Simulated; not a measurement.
CH$_{5}$N and related structures: several calculations on one system

### Relaxation

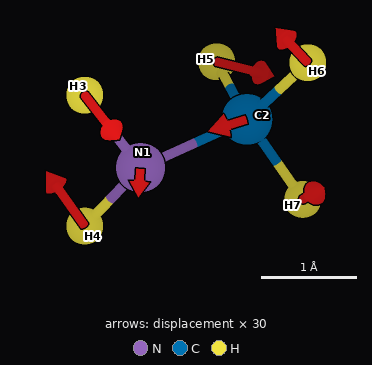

This is a relaxation of CH5N. The starting structure is drawn; red arrows show the displacements, magnified 30 times. The two geometries are superimposed by the best rigid fit.

A ball-and-stick model, seen at a tilt.

It is one of the separated products of a reaction.

All numbers below come from an electronic-structure code, RKS PBE0-D4/def2-TZVP. Set-up: force threshold 0.005 eV/Å; at most 200 steps.

Which element moves most?

Answer. Hydrogen: up to 0.034 Å, against 0.015 Å for carbon.

Describe the change and its energy.

Answer. After 4 geometry steps the energy has fallen by 0.010 eV. The largest force component goes from 0.46 to 0.0037 eV/Å. H3 moves most after the best rigid fit: 0.034 Å. By element the largest moves are H 0.034 Å, C 0.015 Å, N 0.011 Å. Near-neighbour distances that change, for instance: N1–C2 1.462 → 1.453 Å, C2–H5 1.093 → 1.100 Å. Bond angles that change, for instance: N1–C2–H5 112.9° → 115.4°. The run took about 17 s of wall time on a shared GPU.

### Relaxation

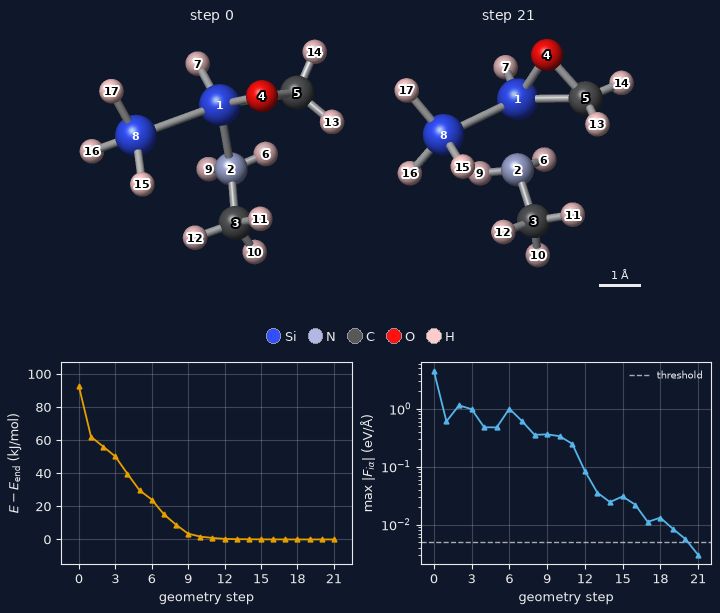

First and last geometry of a relaxation of C$_{2}$H$_{11}$NOSi$_{2}$ (started from a transition state, displaced along its imaginary mode), with the history of the run. Style: ball-and-stick. Shown at a tilt.

Theory: RKS PBE0-D4/def2-TZVP. Set-up: force threshold 0.005 eV/Å; at most 200 steps.

> Read the history and describe the run.

It converged. The largest move after the best rigid fit is that of H13, 1.59 Å. Largest moves by element: H 1.59 Å, O 1.06 Å, C 0.72 Å, N 0.36 Å, Si 0.29 Å. Near-neighbour distances that change, for instance: Si1–H6 2.106 → 2.638 Å, Si1–N2 1.958 → 2.193 Å, Si1–Si8 2.442 → 2.335 Å, Si1–C5 1.910 → 1.813 Å. Bond angles that change, for instance: C5–Si1–Si8 151.4° → 120.3°, O4–Si1–H7 129.3° → 107.1°, C5–Si1–H7 104.5° → 121.1°. Among other motions, torsion angles change about Si1–O4 by about 45°. The energy falls by 92.6 kJ/mol in 21 geometry steps. The largest force component goes from 4.5 to 0.003 eV/Å.

### Reaction

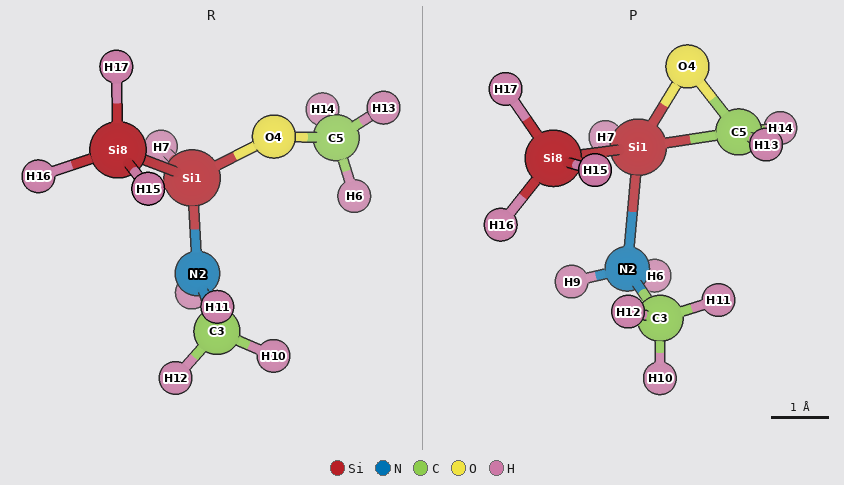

Reactant (R) and product (P) of one elementary step of C2H11NOSi2. Style: ball-and-stick. Shown at a tilt.

Stationary points at PBE0-D4/def2-TZVP, single-point energies with CCSD(T)/CBS, PBE0-D4, CCSD(T) (def2-TZVPP where no basis is named). The energies are electronic, without zero-point or thermal terms, and both ends are the minima reached downhill from the saddle, with any fragments still in contact. CCSD(T)/CBS stands for a frozen-core estimate: MP2 correlation extrapolated from def2-TZVPP and def2-QZVPP, CCSD(T) minus MP2 from the smaller set.

### What is the transition state like, and how high is the barrier?

From R over the saddle to P, bonds form: Si1–C5 (2.68 → 2.12 → 1.81 Å), N2–H6 (3.11 → 1.13 → 1.01 Å). A bond breaks: C5–H6 (1.10 → 1.77 → 3.36 Å). Bonds that stay but change much: Si1–N2 (1.71 → 1.88 → 2.19 Å). The saddle has one imaginary mode, 728i cm⁻¹. With CCSD(T)/CBS the barrier is 69.4 kcal/mol from R and 22.7 kcal/mol from P, and P lies 46.7 kcal/mol above R.

```csv
level,barrier from R (kcal/mol),barrier from P (kcal/mol),P less R (kcal/mol)
CCSD(T)/CBS,69.4,22.7,46.7
PBE0-D4,66.4,22.0,44.5
CCSD(T),69.2,22.6,46.6
```

Against CCSD(T)/CBS, CCSD(T) comes closest on the barrier from R (−0.2 kcal/mol) and PBE0-D4 misses most (−3.0 kcal/mol).

The saddle point in the same view, with dashed sticks for the bonds that form or break:

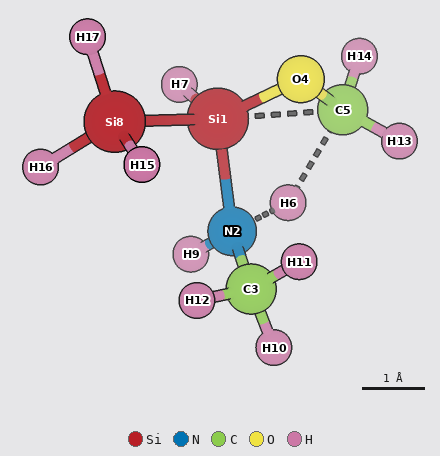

Hardware used for the timed run behind this: one NVIDIA H100 GPU, with 3 threads (processor not recorded). The GPU was shared, and the program was a development build.
